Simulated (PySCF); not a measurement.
## Electronic structure of CuO (charge +1, triplet) in real space

```yaml
atoms:
  - { symbol: Cu, position_ang: [0.0000, 0.0000, -0.3680] }
  - { symbol: O, position_ang: [0.0000, 0.0000, 1.4480] }
```

All numbers below come from PBE0/def2-TZVPPD, non-relativistic Hamiltonian with scalar-relativistic core potentials where named, at a bond length of 1.816 Å in PySCF 2.14.0.

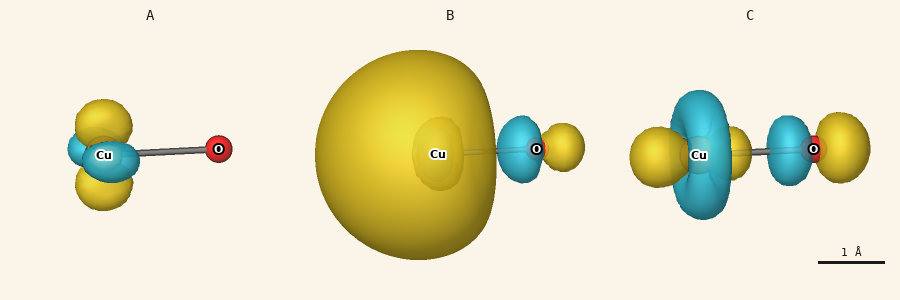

Figure 1. Three frontier α-spin orbitals, each drawn at the value that holds 80 % of its norm (yellow and cyan are the two phases), in no order; of a degenerate pair one member is drawn.

Label each orbital by symmetry, say whether it is occupied, and order them by energy.

Orbital A: δ, occupied in this spin, −17.29 eV; almost wholly on Cu.
Orbital C: σ, occupied in this spin, −16.38 eV; mainly on Cu (75 %).
Orbital B: σ, empty in this spin, −9.43 eV; mainly on Cu (100 %).

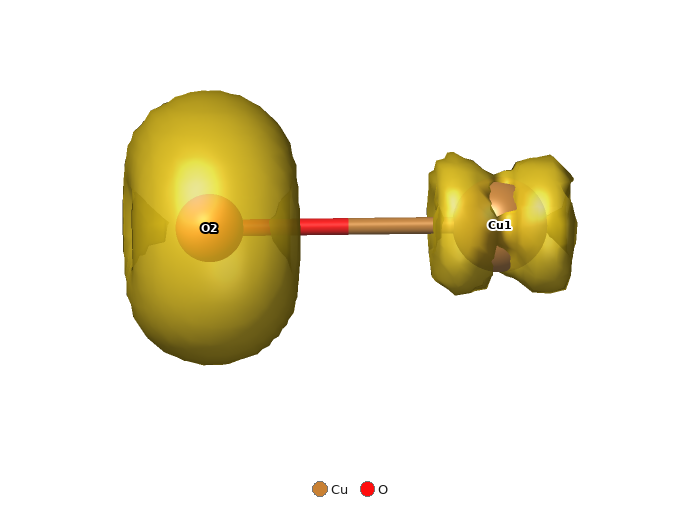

Figure 2. Isosurface of the spin density (α minus β) at +0.2 e/Å³ (yellow), seen from one side.

Describe the spin distribution.

The unpaired spin (2 electrons) lies mostly on O2 (about 1.7) and Cu1 (about 0.3), in electrons by Hirshfeld's partition.

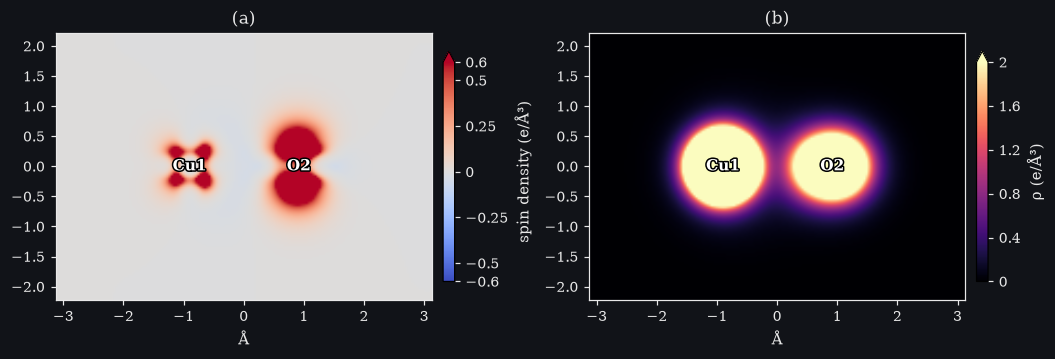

Figure 3. (a) spin density; (b) electron density on a plane that holds the molecular axis.

What does the map show?

The plane passes through Cu and O nuclei.
Cu–O (1.82 Å): ρ at the midpoint is about 0.84 e/Å³.

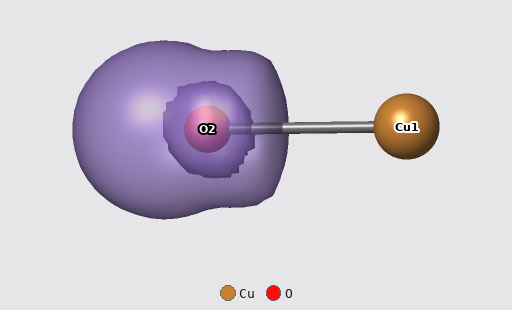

Figure 4. Isosurface of the electron localisation function at 0.75 (purple), seen from one side. Core shells and regions of very low density are left out.

Describe the localisation domains.

The surface consists of one region wrapped around O (its valence shell).


Cu–O (1.82 Å): the ELF peaks at about 0.90 in the valence shell of O, 0.6 Å from its nucleus, and is about 0.20 at the midpoint.
